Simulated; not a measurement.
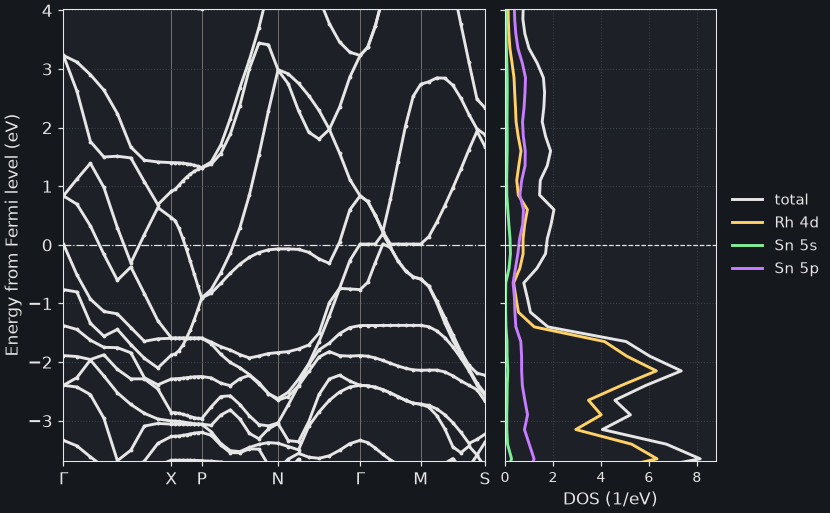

Describe the figure.

Band structure and density of states of LiSn2Rh2, space group I4/mmm, 5 atoms in the cell, a structure borrowed from another compound. DFT with r2SCAN, PAW plane waves, no spin polarisation, 9×9×7 k mesh, 500 eV cutoff, cold smearing of 0.19 eV. Energies are counted from the Fermi level. The path runs straight from each named point to the next. The partial curves are projected on Löwdin-orthogonalised atomic shells.

A metal: bands cross the Fermi level along this path. At S the nearest levels lie 2.22 eV below and 1.68 eV above the Fermi level. The density of states at the Fermi level is about 1.7 per eV and cell (mean within 0.25 eV), or 0.35 per atom. By projected weight, the states within 0.3 eV of the Fermi level are Rh 4d (45 %), Sn 5p (35 %) and Sn 5s (15 %).

The structure was built from a prototype or by substitution, so it need not be a known phase. The atoms aren't at rest in this cell (largest force 3.4 eV/Å), so the relaxed material can differ. The cell is at 36 GPa in this functional.

Timing: the run behind this (5 atoms in its input) took 95 s of wall time on one thread (processor not recorded). The program was a development build.
